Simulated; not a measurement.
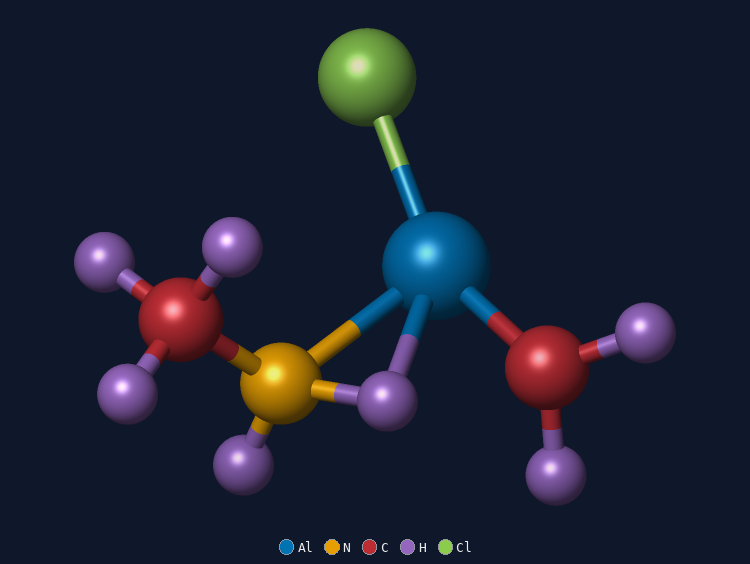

Geometry: start. Level of theory: RKS PBE0-D4/def2-SVP.

What is the dipole moment?

Answer. 3.25 D.

The PBE0-D4/def2-SVP run behind this (12 atoms in its input) took 51 s of wall time on 8 threads of Arm Neoverse V1. The host was shared, and the program was a development build.
